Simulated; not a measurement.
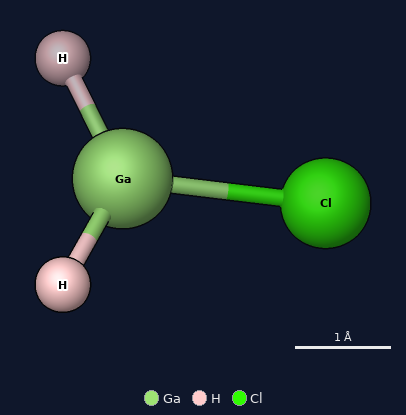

Figure 1. The input geometry (ball-and-stick view, seen at a tilt). Sticks mark near contacts. Bond lengths as drawn: Cl–Ga 2.19 Å and Ga–H 1.56 Å.

Molecular dynamics, with input and output: GaH$_{2}$Cl (part 1 of 3)

- system: GaH$_{2}$Cl
- method: RKS PBE/def2-SVPD

It belongs to a series of runs on one base structure; here: dynamics from the start.

**What the program printed**
```
Engine: dft, aarch64-unknown-linux-gnu
Functional definition: PBE
  parameter kappa = 0.804
  parameter beta = 0.06672455060314922
  exchange = pbe_x(kappa = kappa, mu = beta*pi^2/3)
  correlation = pbe_c(beta = beta)
819 factors; their error is unknown
mean field evaluation 1: about -64908.8041 eV, gradient 3.4e1 eV
mean field evaluation 2: about -64905.9680 eV, gradient 5.4e1 eV
mean field evaluation 4: about -64910.5856 eV, gradient 2.2e0 eV
mean field evaluation 8: about -64910.5747 eV, gradient 1.4e-2 eV
mean field -64910.57466467 eV, -2385.4196209589 hartree, gradient 3.1e-5 eV, S^2 0.000000; 0 other end points of the search recorded, 0 dependent functions left out
the calculation of the forces begins
reference -64910.57470518 eV, -2385.4196224478 hartree; 25, 25 occupied and 56, 56 virtual orbitals, 819 factors
md step     0: t =     0.00 fs  T =   225.0 K  F+E_penalty+E_count = -64910.57466467 eV  E_kin = 0.116334 eV  (25 SCF iters)
these checks for a lower state are left out or cut short: starts, cluster_reference, orbital_swaps, neighbouring_geometries, increment
819 factors; their error is unknown
mean field evaluation 16: about -64910.5965 eV, gradient 1.4e-3 eV
mean field -64910.57280643 eV, -2385.4195526697 hartree, gradient 5.3e-5 eV, S^2 0.000000; 0 other end points of the search recorded, 0 dependent functions left out
the calculation of the forces begins
reference -64910.57284689 eV, -2385.4195541568 hartree; 25, 25 occupied and 56, 56 virtual orbitals, 819 factors
md step     1: t =     0.50 fs  T =   203.8 K  F+E_penalty+E_count = -64910.57280643 eV  E_kin = 0.105361 eV  (27 SCF iters)
[... from here on the SCF iterations and repeated set-up lines of each step are left out, up to the last step ...]
md step     2: t =     1.00 fs  T =   249.0 K  F+E_penalty+E_count = -64910.56692653 eV  E_kin = 0.128764 eV  (25 SCF iters)
md step     3: t =     1.50 fs  T =   174.4 K  F+E_penalty+E_count = -64910.55838003 eV  E_kin = 0.090190 eV  (25 SCF iters)
md step     4: t =     2.00 fs  T =   120.7 K  F+E_penalty+E_count = -64910.55131681 eV  E_kin = 0.062419 eV  (26 SCF iters)
md step     5: t =     2.50 fs  T =    94.6 K  F+E_penalty+E_count = -64910.54614492 eV  E_kin = 0.048935 eV  (26 SCF iters)
md step     6: t =     3.00 fs  T =   105.9 K  F+E_penalty+E_count = -64910.54267793 eV  E_kin = 0.054741 eV  (27 SCF iters)
md step     7: t =     3.50 fs  T =   113.6 K  F+E_penalty+E_count = -64910.54102834 eV  E_kin = 0.058721 eV  (27 SCF iters)
md step     8: t =     4.00 fs  T =   132.9 K  F+E_penalty+E_count = -64910.54105022 eV  E_kin = 0.068731 eV  (27 SCF iters)
md step     9: t =     4.50 fs  T =   123.4 K  F+E_penalty+E_count = -64910.54368391 eV  E_kin = 0.063790 eV  (26 SCF iters)
md step    10: t =     5.00 fs  T =   163.9 K  F+E_penalty+E_count = -64910.54812705 eV  E_kin = 0.084767 eV  (26 SCF iters)
md step    11: t =     5.50 fs  T =   204.1 K  F+E_penalty+E_count = -64910.55328431 eV  E_kin = 0.105542 eV  (26 SCF iters)
md step    12: t =     6.00 fs  T =   205.5 K  F+E_penalty+E_count = -64910.55717602 eV  E_kin = 0.106262 eV  (25 SCF iters)
md step    13: t =     6.50 fs  T =   235.6 K  F+E_penalty+E_count = -64910.55912260 eV  E_kin = 0.121838 eV  (25 SCF iters)
md step    14: t =     7.00 fs  T =   200.8 K  F+E_penalty+E_count = -64910.55869887 eV  E_kin = 0.103818 eV  (25 SCF iters)
md step    15: t =     7.50 fs  T =   245.2 K  F+E_penalty+E_count = -64910.55667808 eV  E_kin = 0.126771 eV  (26 SCF iters)
md step    16: t =     8.00 fs  T =   196.1 K  F+E_penalty+E_count = -64910.55203039 eV  E_kin = 0.101376 eV  (27 SCF iters)
md step    17: t =     8.50 fs  T =   167.5 K  F+E_penalty+E_count = -64910.54540002 eV  E_kin = 0.086611 eV  (26 SCF iters)
md step    18: t =     9.00 fs  T =   177.1 K  F+E_penalty+E_count = -64910.53704852 eV  E_kin = 0.091547 eV  (26 SCF iters)
md step    19: t =     9.50 fs  T =   129.1 K  F+E_penalty+E_count = -64910.52734727 eV  E_kin = 0.066743 eV  (25 SCF iters)
md step    20: t =    10.00 fs  T =    91.7 K  F+E_penalty+E_count = -64910.51913147 eV  E_kin = 0.047410 eV  (27 SCF iters)
md step    21: t =    10.50 fs  T =    55.2 K  F+E_penalty+E_count = -64910.51342563 eV  E_kin = 0.028563 eV  (26 SCF iters)
md step    22: t =    11.00 fs  T =    47.8 K  F+E_penalty+E_count = -64910.51003919 eV  E_kin = 0.024707 eV  (26 SCF iters)
md step    23: t =    11.50 fs  T =    61.5 K  F+E_penalty+E_count = -64910.50758862 eV  E_kin = 0.031808 eV  (26 SCF iters)
md step    24: t =    12.00 fs  T =    70.0 K  F+E_penalty+E_count = -64910.50656101 eV  E_kin = 0.036215 eV  (26 SCF iters)
md step    25: t =    12.50 fs  T =   116.8 K  F+E_penalty+E_count = -64910.50790555 eV  E_kin = 0.060406 eV  (27 SCF iters)
md step    26: t =    13.00 fs  T =   156.2 K  F+E_penalty+E_count = -64910.51286508 eV  E_kin = 0.080769 eV  (26 SCF iters)
md step    27: t =    13.50 fs  T =   193.2 K  F+E_penalty+E_count = -64910.52117998 eV  E_kin = 0.099904 eV  (26 SCF iters)
md step    28: t =    14.00 fs  T =   225.6 K  F+E_penalty+E_count = -64910.53024443 eV  E_kin = 0.116637 eV  (26 SCF iters)
md step    29: t =    14.50 fs  T =   215.3 K  F+E_penalty+E_count = -64910.53767358 eV  E_kin = 0.111310 eV  (26 SCF iters)
md step    30: t =    15.00 fs  T =   267.7 K  F+E_penalty+E_count = -64910.54307921 eV  E_kin = 0.138431 eV  (25 SCF iters)
md step    31: t =    15.50 fs  T =   281.6 K  F+E_penalty+E_count = -64910.54655415 eV  E_kin = 0.145583 eV  (25 SCF iters)
md step    32: t =    16.00 fs  T =   292.8 K  F+E_penalty+E_count = -64910.54718921 eV  E_kin = 0.151366 eV  (25 SCF iters)
md step    33: t =    16.50 fs  T =   301.0 K  F+E_penalty+E_count = -64910.54430659 eV  E_kin = 0.155624 eV  (25 SCF iters)
md step    34: t =    17.00 fs  T =   326.2 K  F+E_penalty+E_count = -64910.53812736 eV  E_kin = 0.168651 eV  (26 SCF iters)
md step    35: t =    17.50 fs  T =   284.1 K  F+E_penalty+E_count = -64910.52868160 eV  E_kin = 0.146893 eV  (26 SCF iters)
md step    36: t =    18.00 fs  T =   218.1 K  F+E_penalty+E_count = -64910.51757940 eV  E_kin = 0.112743 eV  (26 SCF iters)
md step    37: t =    18.50 fs  T =   232.3 K  F+E_penalty+E_count = -64910.50590466 eV  E_kin = 0.120126 eV  (26 SCF iters)
md step    38: t =    19.00 fs  T =   215.7 K  F+E_penalty+E_count = -64910.49606238 eV  E_kin = 0.111535 eV  (26 SCF iters)
md step    39: t =    19.50 fs  T =   236.9 K  F+E_penalty+E_count = -64910.49071433 eV  E_kin = 0.122494 eV  (25 SCF iters)
md step    40: t =    20.00 fs  T =   222.0 K  F+E_penalty+E_count = -64910.49022377 eV  E_kin = 0.114792 eV  (26 SCF iters)
md step    41: t =    20.50 fs  T =   238.3 K  F+E_penalty+E_count = -64910.49449271 eV  E_kin = 0.123204 eV  (26 SCF iters)
md step    42: t =    21.00 fs  T =   273.3 K  F+E_penalty+E_count = -64910.50427571 eV  E_kin = 0.141296 eV  (26 SCF iters)
md step    43: t =    21.50 fs  T =   289.4 K  F+E_penalty+E_count = -64910.51642653 eV  E_kin = 0.149656 eV  (26 SCF iters)
md step    44: t =    22.00 fs  T =   274.1 K  F+E_penalty+E_count = -64910.52749004 eV  E_kin = 0.141707 eV  (26 SCF iters)
md step    45: t =    22.50 fs  T =   339.2 K  F+E_penalty+E_count = -64910.53724592 eV  E_kin = 0.175402 eV  (26 SCF iters)
md step    46: t =    23.00 fs  T =   350.6 K  F+E_penalty+E_count = -64910.54504290 eV  E_kin = 0.181282 eV  (26 SCF iters)
md step    47: t =    23.50 fs  T =   428.3 K  F+E_penalty+E_count = -64910.54967883 eV  E_kin = 0.221431 eV  (26 SCF iters)
md step    48: t =    24.00 fs  T =   406.0 K  F+E_penalty+E_count = -64910.54919611 eV  E_kin = 0.209905 eV  (26 SCF iters)
md step    49: t =    24.50 fs  T =   414.6 K  F+E_penalty+E_count = -64910.54268271 eV  E_kin = 0.214378 eV  (25 SCF iters)
md step    50: t =    25.00 fs  T =   345.1 K  F+E_penalty+E_count = -64910.53041583 eV  E_kin = 0.178439 eV  (25 SCF iters)
md step    51: t =    25.50 fs  T =   319.1 K  F+E_penalty+E_count = -64910.51505078 eV  E_kin = 0.164987 eV  (25 SCF iters)
md step    52: t =    26.00 fs  T =   235.3 K  F+E_penalty+E_count = -64910.49913538 eV  E_kin = 0.121645 eV  (25 SCF iters)
md step    53: t =    26.50 fs  T =   287.0 K  F+E_penalty+E_count = -64910.48486650 eV  E_kin = 0.148412 eV  (25 SCF iters)
md step    54: t =    27.00 fs  T =   324.5 K  F+E_penalty+E_count = -64910.47052385 eV  E_kin = 0.167794 eV  (25 SCF iters)
md step    55: t =    27.50 fs  T =   275.1 K  F+E_penalty+E_count = -64910.45669473 eV  E_kin = 0.142239 eV  (25 SCF iters)
md step    56: t =    28.00 fs  T =   243.9 K  F+E_penalty+E_count = -64910.44725782 eV  E_kin = 0.126092 eV  (25 SCF iters)
md step    57: t =    28.50 fs  T =   262.1 K  F+E_penalty+E_count = -64910.44438081 eV  E_kin = 0.135528 eV  (25 SCF iters)
md step    58: t =    29.00 fs  T =   319.5 K  F+E_penalty+E_count = -64910.44841076 eV  E_kin = 0.165188 eV  (25 SCF iters)
md step    59: t =    29.50 fs  T =   324.6 K  F+E_penalty+E_count = -64910.45785084 eV  E_kin = 0.167851 eV  (25 SCF iters)
md step    60: t =    30.00 fs  T =   340.3 K  F+E_penalty+E_count = -64910.47043364 eV  E_kin = 0.175956 eV  (25 SCF iters)
md step    61: t =    30.50 fs  T =   388.0 K  F+E_penalty+E_count = -64910.48592742 eV  E_kin = 0.200605 eV  (25 SCF iters)
md step    62: t =    31.00 fs  T =   473.5 K  F+E_penalty+E_count = -64910.50468762 eV  E_kin = 0.244836 eV  (25 SCF iters)
md step    63: t =    31.50 fs  T =   476.5 K  F+E_penalty+E_count = -64910.52269989 eV  E_kin = 0.246348 eV  (25 SCF iters)
md step    64: t =    32.00 fs  T =   573.7 K  F+E_penalty+E_count = -64910.53667606 eV  E_kin = 0.296607 eV  (25 SCF iters)
md step    65: t =    32.50 fs  T =   525.5 K  F+E_penalty+E_count = -64910.54339669 eV  E_kin = 0.271726 eV  (25 SCF iters)
md step    66: t =    33.00 fs  T =   530.3 K  F+E_penalty+E_count = -64910.54106920 eV  E_kin = 0.274201 eV  (25 SCF iters)
md step    67: t =    33.50 fs  T =   430.5 K  F+E_penalty+E_count = -64910.53009784 eV  E_kin = 0.222599 eV  (25 SCF iters)
md step    68: t =    34.00 fs  T =   459.2 K  F+E_penalty+E_count = -64910.51074127 eV  E_kin = 0.237409 eV  (25 SCF iters)
md step    69: t =    34.50 fs  T =   449.9 K  F+E_penalty+E_count = -64910.48390897 eV  E_kin = 0.232637 eV  (25 SCF iters)
md step    70: t =    35.00 fs  T =   354.2 K  F+E_penalty+E_count = -64910.45562602 eV  E_kin = 0.183145 eV  (25 SCF iters)
md step    71: t =    35.50 fs  T =   302.6 K  F+E_penalty+E_count = -64910.43162664 eV  E_kin = 0.156438 eV  (26 SCF iters)
md step    72: t =    36.00 fs  T =   328.8 K  F+E_penalty+E_count = -64910.41473950 eV  E_kin = 0.170000 eV  (25 SCF iters)
md step    73: t =    36.50 fs  T =   370.5 K  F+E_penalty+E_count = -64910.40922891 eV  E_kin = 0.191581 eV  (26 SCF iters)
md step    74: t =    37.00 fs  T =   359.1 K  F+E_penalty+E_count = -64910.41590190 eV  E_kin = 0.185680 eV  (24 SCF iters)
md step    75: t =    37.50 fs  T =   361.3 K  F+E_penalty+E_count = -64910.42924584 eV  E_kin = 0.186822 eV  (25 SCF iters)
md step    76: t =    38.00 fs  T =   412.4 K  F+E_penalty+E_count = -64910.44615616 eV  E_kin = 0.213213 eV  (25 SCF iters)
md step    77: t =    38.50 fs  T =   464.4 K  F+E_penalty+E_count = -64910.46388032 eV  E_kin = 0.240127 eV  (25 SCF iters)
md step    78: t =    39.00 fs  T =   512.9 K  F+E_penalty+E_count = -64910.47831027 eV  E_kin = 0.265211 eV  (25 SCF iters)
md step    79: t =    39.50 fs  T =   570.1 K  F+E_penalty+E_count = -64910.48720751 eV  E_kin = 0.294788 eV  (25 SCF iters)
md step    80: t =    40.00 fs  T =   540.8 K  F+E_penalty+E_count = -64910.48941725 eV  E_kin = 0.279614 eV  (25 SCF iters)
md step    81: t =    40.50 fs  T =   545.6 K  F+E_penalty+E_count = -64910.48311919 eV  E_kin = 0.282109 eV  (25 SCF iters)
md step    82: t =    41.00 fs  T =   516.5 K  F+E_penalty+E_count = -64910.47046806 eV  E_kin = 0.267033 eV  (25 SCF iters)
md step    83: t =    41.50 fs  T =   391.6 K  F+E_penalty+E_count = -64910.45589889 eV  E_kin = 0.202450 eV  (25 SCF iters)
md step    84: t =    42.00 fs  T =   442.5 K  F+E_penalty+E_count = -64910.43985144 eV  E_kin = 0.228772 eV  (25 SCF iters)
md step    85: t =    42.50 fs  T =   277.8 K  F+E_penalty+E_count = -64910.42740690 eV  E_kin = 0.143608 eV  (26 SCF iters)
md step    86: t =    43.00 fs  T =   285.0 K  F+E_penalty+E_count = -64910.42561445 eV  E_kin = 0.147363 eV  (26 SCF iters)
md step    87: t =    43.50 fs  T =   255.7 K  F+E_penalty+E_count = -64910.42861817 eV  E_kin = 0.132226 eV  (26 SCF iters)
md step    88: t =    44.00 fs  T =   252.5 K  F+E_penalty+E_count = -64910.43156431 eV  E_kin = 0.130553 eV  (26 SCF iters)
md step    89: t =    44.50 fs  T =   209.4 K  F+E_penalty+E_count = -64910.43619713 eV  E_kin = 0.108262 eV  (25 SCF iters)
md step    90: t =    45.00 fs  T =   235.3 K  F+E_penalty+E_count = -64910.44272100 eV  E_kin = 0.121678 eV  (25 SCF iters)
md step    91: t =    45.50 fs  T =   248.2 K  F+E_penalty+E_count = -64910.44862401 eV  E_kin = 0.128323 eV  (25 SCF iters)
md step    92: t =    46.00 fs  T =   232.9 K  F+E_penalty+E_count = -64910.45340422 eV  E_kin = 0.120403 eV  (25 SCF iters)
md step    93: t =    46.50 fs  T =   244.2 K  F+E_penalty+E_count = -64910.45709274 eV  E_kin = 0.126275 eV  (25 SCF iters)
md step    94: t =    47.00 fs  T =   192.4 K  F+E_penalty+E_count = -64910.45976876 eV  E_kin = 0.099490 eV  (25 SCF iters)
md step    95: t =    47.50 fs  T =   154.3 K  F+E_penalty+E_count = -64910.46078858 eV  E_kin = 0.079776 eV  (25 SCF iters)
md step    96: t =    48.00 fs  T =   176.2 K  F+E_penalty+E_count = -64910.46183225 eV  E_kin = 0.091096 eV  (25 SCF iters)
md step    97: t =    48.50 fs  T =   171.8 K  F+E_penalty+E_count = -64910.46359349 eV  E_kin = 0.088809 eV  (26 SCF iters)
md step    98: t =    49.00 fs  T =   185.8 K  F+E_penalty+E_count = -64910.46509601 eV  E_kin = 0.096048 eV  (26 SCF iters)
md step    99: t =    49.50 fs  T =   167.6 K  F+E_penalty+E_count = -64910.46564567 eV  E_kin = 0.086649 eV  (25 SCF iters)
these checks for a lower state are left out or cut short: starts, cluster_reference, orbital_swaps, neighbouring_geometries, increment
819 factors; their error is unknown
mean field -64910.46432322 eV, -2385.4155659855 hartree, gradient 5.5e-5 eV, S^2 0.000000; 0 other end points of the search recorded, 0 dependent functions left out
the calculation of the forces begins
reference -64910.46436292 eV, -2385.4155674442 hartree; 25, 25 occupied and 56, 56 virtual orbitals, 819 factors
819 factors; their error is unknown
mean field evaluation 608: about -64910.4643 eV, gradient 5.4e-5 eV
mean field -64910.46432322 eV, -2385.4155659855 hartree, gradient 5.5e-5 eV, S^2 0.000000; 1 other end points of the search recorded, 0 dependent functions left out
the calculation of the forces begins
reference -64910.46436292 eV, -2385.4155674442 hartree; 25, 25 occupied and 56, 56 virtual orbitals, 819 factors
md step   100: t =    50.00 fs  T =   211.9 K  F+E_penalty+E_count = -64910.46432322 eV  E_kin = 0.109550 eV  (25 SCF iters)
```

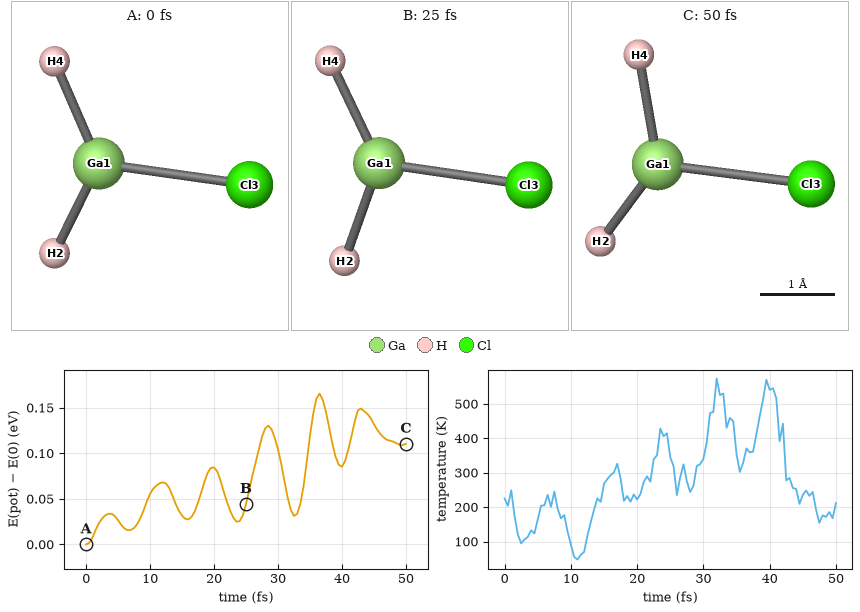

Figure 2. Frames of the molecular dynamics (ball-and-stick, seen at a tilt) above the curves, on which the letters mark them. The trajectory kept here has 101 frames over 50 fs. The temperature starts at 225 K, ranges from 48 to 574 K and averages 344 K over the second half. The potential energy ends 0.110 eV above its first value. After an unweighted best fit of the last frame on the first, the root-mean-square displacement is 0.13 Å.

```
Total energy: -64910.46436292 eV, -2385.4155674442 hartree
Atom 0 at    -0.044609     0.015489    -0.033129 Å, force     0.072089    -0.009264    -1.330491 eV/Å
Atom 1 at    -0.171794    -0.205387     1.481538 Å, force     0.130464     0.008057     0.360489 eV/Å
Atom 2 at     1.894685     0.075869    -1.127749 Å, force    -0.118135    -0.014932     0.494204 eV/Å
Atom 3 at    -1.059348     0.138802    -1.251146 Å, force    -0.084419     0.016140     0.475799 eV/Å
Dipole moment:    -0.424290    -0.005790     0.326835 e Å
```

**Trajectory as extended XYZ (Å, eV, eV/Å), 94 of the 101 frames kept, from step=0 to step=100**
```
4
Properties=species:S:1:pos:R:3:forces:R:3 step=0 time_fs=0.0 energy=-64910.57467 temperature=225.0
Ga   -0.0500    0.0000    0.0289    0.0099   0.0000  -0.0057
H     0.1049    0.0000    1.5852   -0.0003   0.0000   0.0067
Cl    1.8456    0.0000   -1.0656   -0.0038   0.0000   0.0022
H    -1.3204    0.0000   -0.8835   -0.0059   0.0000  -0.0031
4
Properties=species:S:1:pos:R:3:forces:R:3 step=1 time_fs=0.5 energy=-64910.57281 temperature=203.8
Ga   -0.0493    0.0005    0.0291    0.0310  -0.0186  -0.1222
H     0.0926   -0.0046    1.5737    0.0388   0.0070   0.1944
Cl    1.8447   -0.0010   -1.0658    0.0076   0.0044   0.0008
H    -1.3167   -0.0055   -0.8762   -0.0774   0.0072  -0.0730
4
Properties=species:S:1:pos:R:3:forces:R:3 step=2 time_fs=1.0 energy=-64910.56693 temperature=249.0
Ga   -0.0486    0.0010    0.0293    0.0744  -0.0358  -0.2434
H     0.0807   -0.0091    1.5617    0.0772   0.0131   0.3988
Cl    1.8439   -0.0023   -1.0662    0.0168   0.0089   0.0011
H    -1.3115   -0.0113   -0.8685   -0.1684   0.0138  -0.1564
4
Properties=species:S:1:pos:R:3:forces:R:3 step=3 time_fs=1.5 energy=-64910.55838 temperature=174.4
Ga   -0.0477    0.0012    0.0293    0.1259  -0.0514  -0.3306
H     0.0699   -0.0129    1.5520    0.1104   0.0187   0.5729
Cl    1.8432   -0.0037   -1.0665    0.0263   0.0134   0.0002
H    -1.3070   -0.0180   -0.8599   -0.2626   0.0193  -0.2424
4
Properties=species:S:1:pos:R:3:forces:R:3 step=4 time_fs=2.0 energy=-64910.55132 temperature=120.7
Ga   -0.0468    0.0012    0.0293    0.1452  -0.0642  -0.3827
H     0.0619   -0.0150    1.5462    0.1325   0.0238   0.6838
Cl    1.8424   -0.0051   -1.0665    0.0395   0.0172  -0.0050
H    -1.3054   -0.0250   -0.8530   -0.3172   0.0232  -0.2961
4
Properties=species:S:1:pos:R:3:forces:R:3 step=5 time_fs=2.5 energy=-64910.54615 temperature=94.6
Ga   -0.0460    0.0013    0.0293    0.1391  -0.0715  -0.4266
H     0.0563   -0.0146    1.5422    0.1476   0.0272   0.7621
Cl    1.8416   -0.0067   -1.0663    0.0529   0.0193  -0.0119
H    -1.3059   -0.0300   -0.8478   -0.3395   0.0250  -0.3235
```

Time and hardware: the PBE/def2-SVPD dynamics run behind this (4 atoms in its input) took 3 min (wall time) on one thread of Arm Neoverse V1, with a peak memory of 0.13 GiB. Launch command: `dft run input.yaml --threads 1 --pin off --max-ram 2048MiB --backend cpu --events-out ev --progress --plain --runs-dir out`. The host was shared, and the program was a development build.
